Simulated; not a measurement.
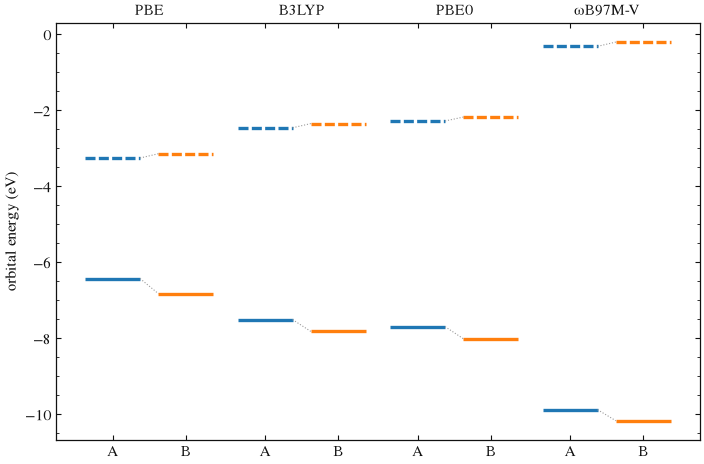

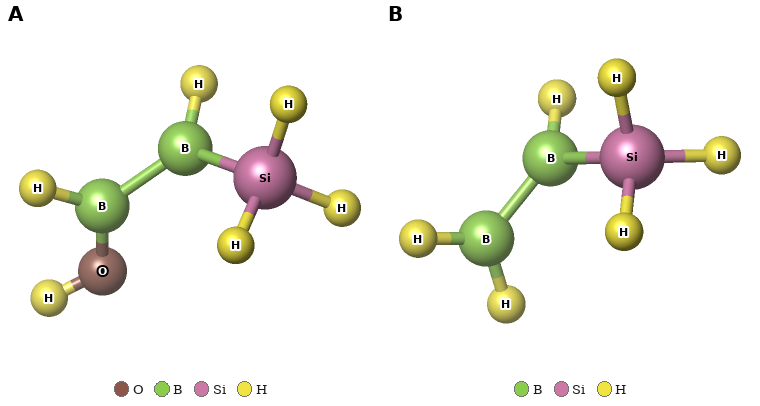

One change: A, B₂SiH₆O (SMILES OBB[SiH3]), becomes B, B₂SiH₆ (SMILES BB[SiH3]). OH on B is replaced by H. HOMO (solid) and LUMO (dashed) computed in def2-TZVPP at PBE0-D4/def2-TZVP geometries, both minima by their frequencies, gas phase.

### What does the change do to HOMO and LUMO?

PBE: the HOMO falls by 0.40 eV, the LUMO rises by 0.11 eV, and the separation goes from 3.17 to 3.68 eV. B3LYP: the HOMO falls by 0.31 eV, the LUMO rises by 0.11 eV, and the separation goes from 5.05 to 5.47 eV. PBE0: the HOMO falls by 0.32 eV, the LUMO rises by 0.10 eV, and the separation goes from 5.41 to 5.83 eV. ωB97M-V: the HOMO falls by 0.29 eV, the LUMO rises by 0.11 eV, and the separation goes from 9.56 to 9.96 eV.

### Do the functionals agree on the effect?

They agree on the direction for both levels; the HOMO shift lies between −0.40 and −0.29 eV and the LUMO shift between 0.10 and 0.11 eV, while the separations themselves differ by up to 6.4 eV between functionals.

Known limits of this run: one conformer of each flexible molecule.
